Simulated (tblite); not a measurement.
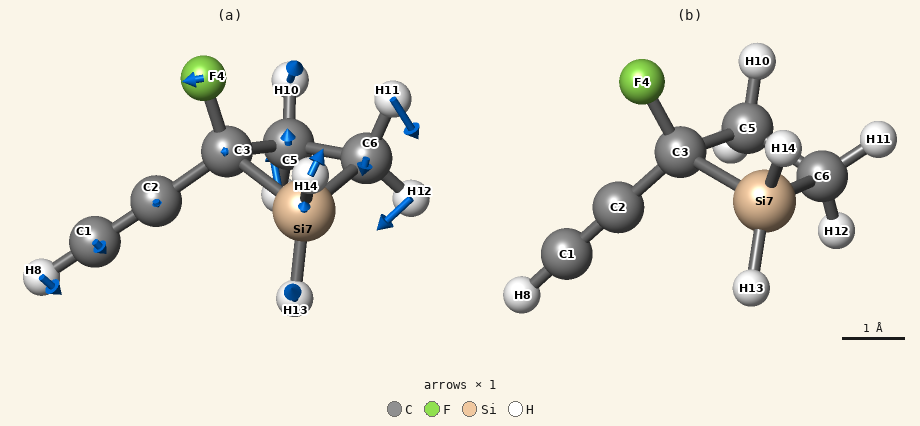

The structure of C₅H₇FSi before (left) and after (right) a relaxation, at one scale. The blue arrows give the displacements, at their true length.

Style: ball-and-stick. Shown from a free direction.

Theory: tblite, GFN2-xTB geometry optimisation, gas phase. 

> Describe what moved and what it gained.

The atom that moves furthest after the best rigid fit is an H atom (0.91 Å). Largest moves by element: H 0.91 Å, F 0.35 Å, C 0.33 Å, Si 0.21 Å. Among the contacts that change: C–Si 1.888 → 1.950 Å, C–Si 1.870 → 1.913 Å, C–F 1.362 → 1.400 Å, C–H 1.124 → 1.088 Å. Bond angles that change, for instance: Si–C–H 109.0° → 118.1°, H–C–H 116.7° → 108.5°, H–C–H 115.2° → 107.2°. Among other motions, torsion angles change about C–C by about 40°, C–C by about 30°, C–Si by about 30°. Over 118 geometry steps the energy falls by 10.1 kcal/mol. The run took 1 s on 1 thread of Arm Neoverse N1, with other jobs on the host.
